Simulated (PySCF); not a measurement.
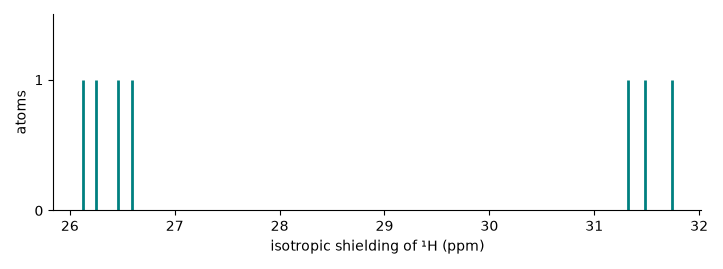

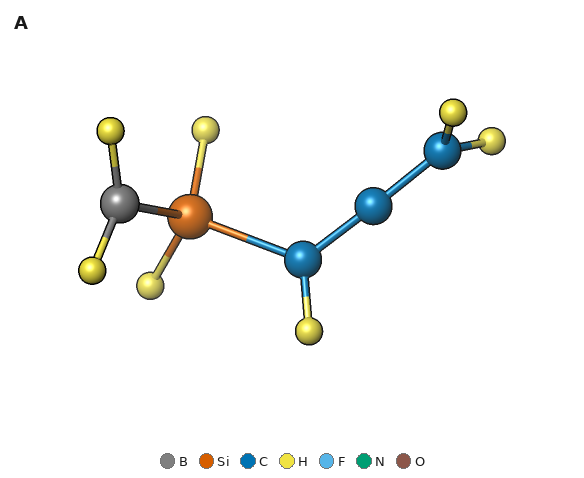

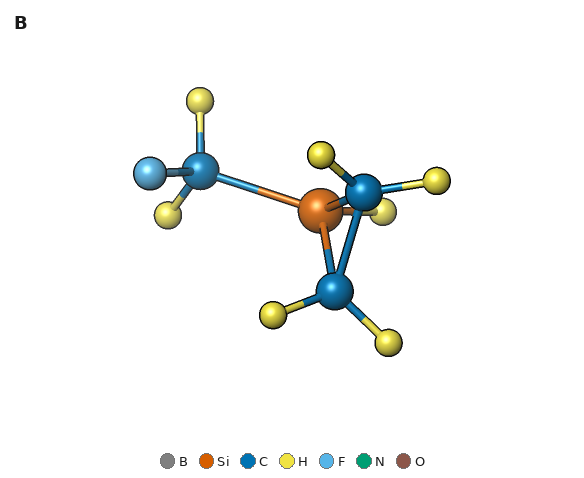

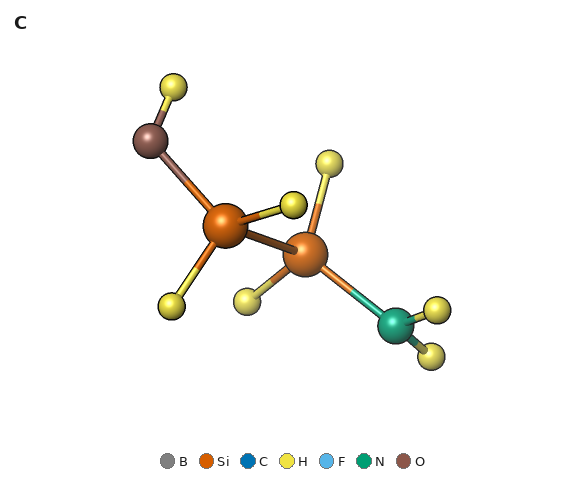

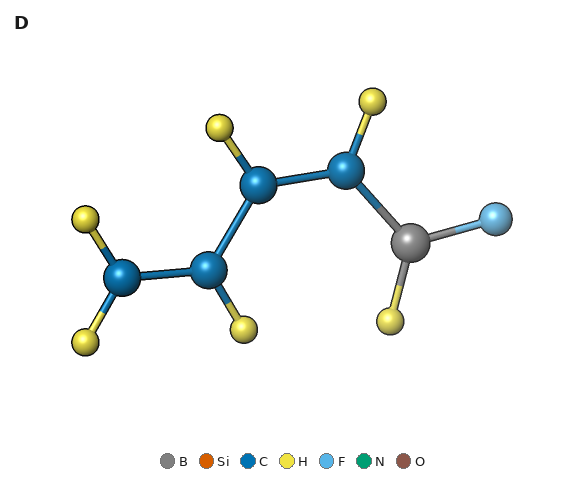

The sticks are computed shieldings of one of the molecules, for one fixed geometry (PBE0-D3(BJ)/def2-SVP) with near-equal lines merged to their mean. Low shielding means a high chemical shift. Method: GIAO B3LYP/pcSseg-2 NMR shielding, non-relativistic, gas phase (PySCF 2.14.0).

### Which molecule gives this pattern?

C, `N[SiH2][SiH2]O`. Its 7 H atoms give lines at 26.12, 26.25, 26.46, 26.59, 31.32, 31.49, 31.74 ppm.

Time and hardware: 4 timed runs behind this (B3LYP/pcSseg-2 NMR shielding; inputs of 11 to 12 atoms) needed 27 to 39 s of wall time each, on one thread of Arm Neoverse V1. The hosts were shared with other jobs.
